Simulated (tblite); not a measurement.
# Frequency calculation of C₅H₈Si (charge +1)

System: C₅H₈Si, charge +1, multiplicity 2, SMILES [CH2+]C#C[Si](C)C.
Method: GFN2-xTB harmonic vibrations, gas phase (tblite 0.8.0).

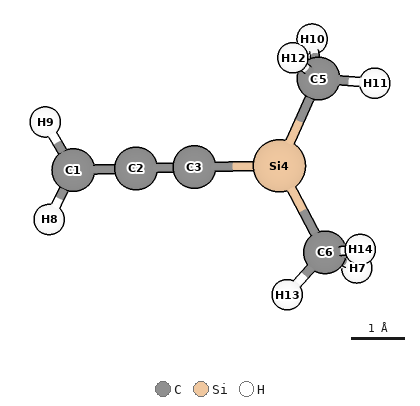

Figure 1. The structure as given in the input (ball-and-stick view, seen at a tilt; atoms are numbered from 1 in the order of the input).

Summary:

- outcome: converged
- total energy: −434.3146 eV
- zero-point energy: 65.9270 kcal/mol
- hardware: 1 CPU thread, shared host
- wall time: 0.75 s
- peak memory: 0.85 GiB

The input:
```
{"job": {"kind": "ir", "xc": "GFN2-xTB", "basis": "xTB"}, "charge": 1, "multiplicity": 2}
C      3.659005    -0.217426    -0.101967
C      2.355152    -0.081654     0.140109
C      1.141754     0.044251     0.364879
Si    -0.625417     0.242429     0.683826
C     -1.474661    -0.949454     1.860118
C     -1.533276     1.637096    -0.185308
H     -1.890770     1.321438    -1.164931
H      4.175521     0.466926    -0.755160
H      4.226855    -1.014243     0.349278
H     -1.157206    -1.977516     1.686527
H     -2.559283    -0.912122     1.753414
H     -1.239550    -0.712822     2.897640
H     -0.886466     2.500149    -0.341316
H     -2.400827     1.967282     0.386056
```

The first line tells a small driver script what to run in tblite; the rest is the geometry in Å.

Launch command:
```bash
OMP_NUM_THREADS=1 python <driver script> task.json out
```

Log:
```
mode    cm-1     km/mol
  1     -17.3      0.01
  2      40.8      0.02
  3      75.8      0.06
  4     102.2      0.10
  5     108.0      3.41
  6     151.4      7.14
  7     215.8     51.47
  8     224.9     20.10
  9     313.2      2.64
 10     377.8      0.14
 11     558.4     12.26
 12     752.2     18.48
 13     771.0      0.29
 14     782.9     46.18
 15     798.1      3.74
 16     835.0    110.72
 17     864.1    166.66
 18     872.2    237.79
 19     907.1      1.91
 20    1258.7     87.74
 21    1353.2     73.89
 22    1357.5     26.87
 23    1389.2      1.26
 24    1407.7     14.35
 25    1408.5     10.56
 26    1414.2      5.42
 27    1414.5      4.77
 28    2077.7    307.71
 29    3003.0     13.06
 30    3008.0      5.55
 31    3010.4      5.17
 32    3012.7      8.53
 33    3015.4     14.89
 34    3018.7     16.25
 35    3086.0     55.15
 36    3113.4      9.24
ZPE 275.841  H(298)-E 304.831  G(298)-E 182.300 kJ/mol  S 410.97 J/(mol K)
```

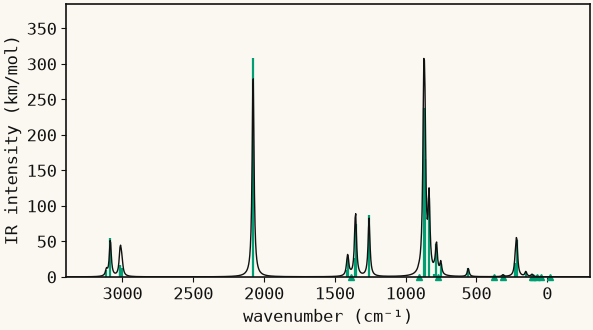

Figure 2. Harmonic infrared spectrum, unscaled: sticks (degenerate modes added up, dark ones marked on the axis) with a Lorentzian envelope of 16 cm⁻¹ full width, scaled to the tallest stick; imaginary modes are drawn at negative wavenumbers. 36 modes from 17i to 3113 cm⁻¹, 1 imaginary beyond 8i (17i cm⁻¹): not a clean minimum; so soft a mode can be a shallow saddle, an incomplete relaxation or noise of the force constants. The strongest line is at 2078 cm⁻¹ (308 km/mol).

Hardware used: one thread of Intel Xeon Platinum 8259CL. The machine was shared with other jobs.
